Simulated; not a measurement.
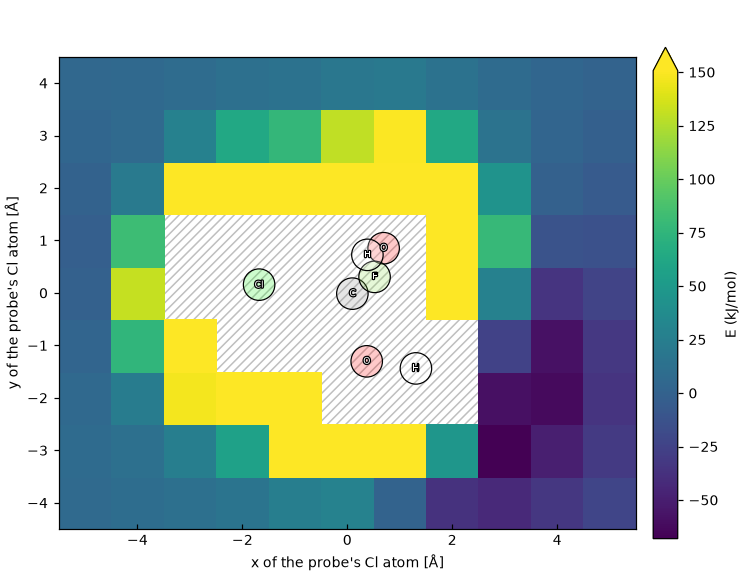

Energy landscape of CH₂ClFO₂ (SMILES OC(O)(F)Cl) with the probe Cl-. 
- The probe is moved over the molecule's main plane.
- Coordinates scanned: (1) x of the probe's Cl atom; (2) y of the probe's Cl atom.
- Nothing is relaxed (molecule and probe rigid).
- The scan uses an 11 × 9 grid. At 18 points there is no value (left out of the scan, as a rule where atoms come close).
- Points are written as (first, second).
- Energies: kJ/mol, counted from molecule and probe far apart, each relaxed in its own basis (no counterpoise correction).
- Energies and slopes of some neighbouring points disagree (a jump in structure or state, or too coarse a mesh).
- Theory: RHF/def2-SVPD.

The picture shows one coloured cell a grid point, labelled circles for the molecule's atoms, projected on the plane, one colour for all values above the top of the scale, hatched blanks where no value was computed. 

### Summarise what can be read from the map.

The lowest grid point is at (3 Å, −3 Å) [nearest 1 H at 2.32 Å], −68 kJ/mol from molecule and probe far apart, each relaxed in its own basis (no counterpoise correction). The highest grid point, (1 Å, 2 Å) [nearest 1 O at 1.46 Å], lies 1462 kJ/mol above the lowest.

The input of one point:

```yaml
crystal:
  periodic: [false, false, false]
  atoms:
    - { symbol: O, position_ang: [0.692755, 0.852744, -0.855181] }
    - { symbol: C, position_ang: [0.096962, -0.013549, -0.014345] }
    - { symbol: O, position_ang: [0.370438, -1.303352, -0.283559] }
    - { symbol: F, position_ang: [0.520188, 0.305985, 1.198094] }
    - { symbol: Cl, position_ang: [-1.680342, 0.158173, -0.045009] }
    - { symbol: H, position_ang: [0.383593, 0.726019, -1.739813] }
    - { symbol: H, position_ang: [1.308412, -1.437956, -0.252687] }
    - { symbol: Cl, position_ang: [3.0, -3.0, 0.0] }
total_charge: -1
basis:
  gaussian: { orbitals: def2-SVPD }
hamiltonian:
  xc: hf
output:
  forces: true
```

Each point was launched as `dft run input.yaml --threads 1 --pin off --max-ram 2560MiB --backend cpu --events-out ev --progress --plain --runs-dir out`. Time for the 81 points that were run: 9.9 min on 1 thread of Arm Neoverse V2, with other jobs on the host.
